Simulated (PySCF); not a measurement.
**C₈H₁₂ (SMILES C=CC(C)(C)C#CC): density, localisation and related maps**

```xyz
20

C    -0.9846    2.1751    0.2820
C    -1.4990    1.0106   -0.0611
C    -0.7390   -0.2866   -0.1918
C    -1.3293   -1.3103    0.7915
C    -0.8848   -0.8006   -1.6337
C     0.6785   -0.1181    0.1031
C     1.8498   -0.0189    0.3362
C     3.2651    0.1124    0.6109
H    -1.5890    3.0641    0.3537
H     0.0638    2.2834    0.5062
H    -2.5558    0.9207   -0.2802
H    -0.7973   -2.2561    0.7129
H    -2.3819   -1.4797    0.5738
H    -1.2371   -0.9453    1.8124
H    -1.9338   -0.9605   -1.8746
H    -0.4726   -0.0759   -2.3328
H    -0.3507   -1.7407   -1.7537
H     3.4499    0.0273    1.6818
H     3.6245    1.0821    0.2661
H     3.8179   -0.6722    0.0941
```

Geometry: GFN2-xTB.

Level of theory: PBE0/pcSseg-1, SCF density, gas phase, non-relativistic in PySCF.

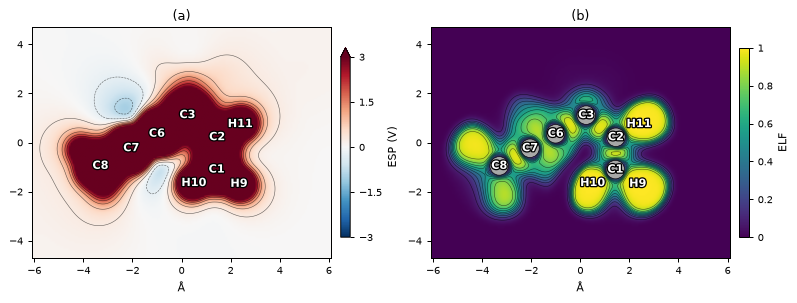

Figure 1. (a) molecular electrostatic potential; (b) ELF on the plane of atoms C1, C2 and H11. Grey discs cover the atomic cores in the ELF map.

Interpret the plot.

Answer. Atoms in the plane: C and H.
C–C (1.20 Å): the ELF peaks at about 0.85 between the atoms; a short, multiple covalent bond.
C–H (1.08 Å): the ELF climbs to about 1 towards the hydrogen, as it does in any bond to H: an ordinary covalent bond to hydrogen.
C–C (1.32 Å): the ELF peaks at about 0.90 between the atoms; a multiple bond.
In this plane, outside the dense part of the molecule, the potential is most negative (−1.0 V) near C6.

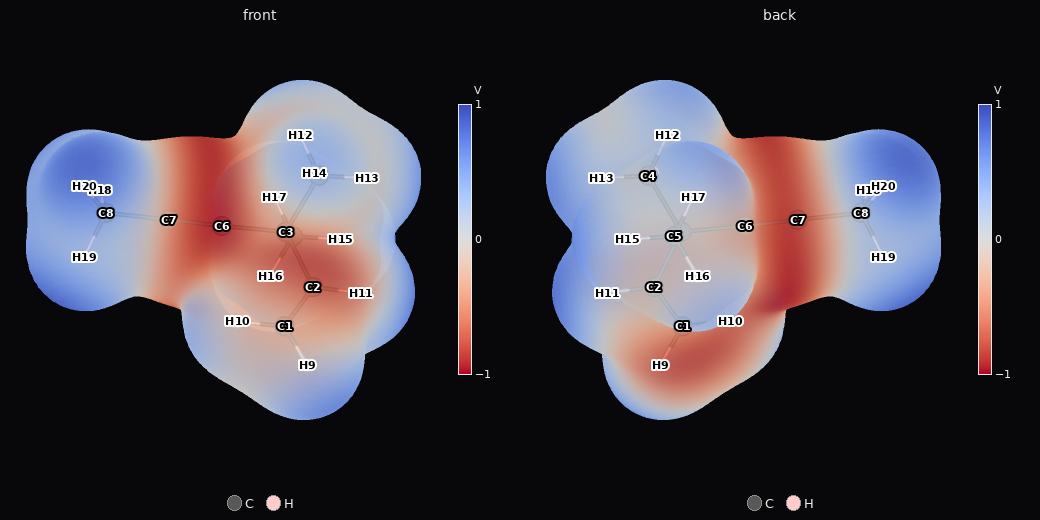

Figure 2. The electrostatic potential painted on the density surface at 0.002 e/bohr³, seen from the front and from behind; the colour scale runs from red (negative) to blue (positive).

Which sites attract a positive test charge, and which a negative one?

Answer. A positive charge is drawn to the negative regions and a negative charge to the positive ones. The most negative region (about −0.9 V) lies over C6 and C7, the most positive (about +0.8 V) over H18, H19 and H20.

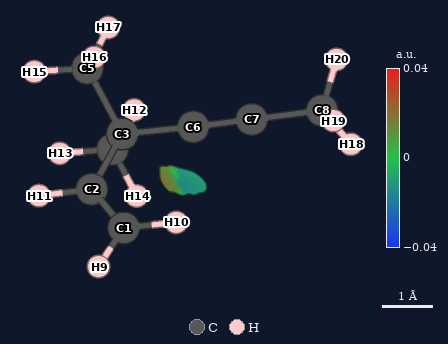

Figure 3. Non-covalent interaction (NCI) plot: the surface where the reduced density gradient is 0.5, for densities under 0.05 a.u., coloured by sign(λ₂)ρ; seen at an oblique angle.

What holds or crowds the atoms apart from the covalent bonds?

Answer. Between H10 and C1 on one side and C6 on the other: a weak contact, attractive (blue-green) on one side and crowded (olive to red) on the other.

The PBE0/pcSseg-1 NMR shielding run behind this (20 atoms in its input) took 3.4 min of wall time on one thread of Intel Xeon at 2.5 GHz, with a peak memory of 0.87 GiB. The host was shared with other jobs, which can slow a run.
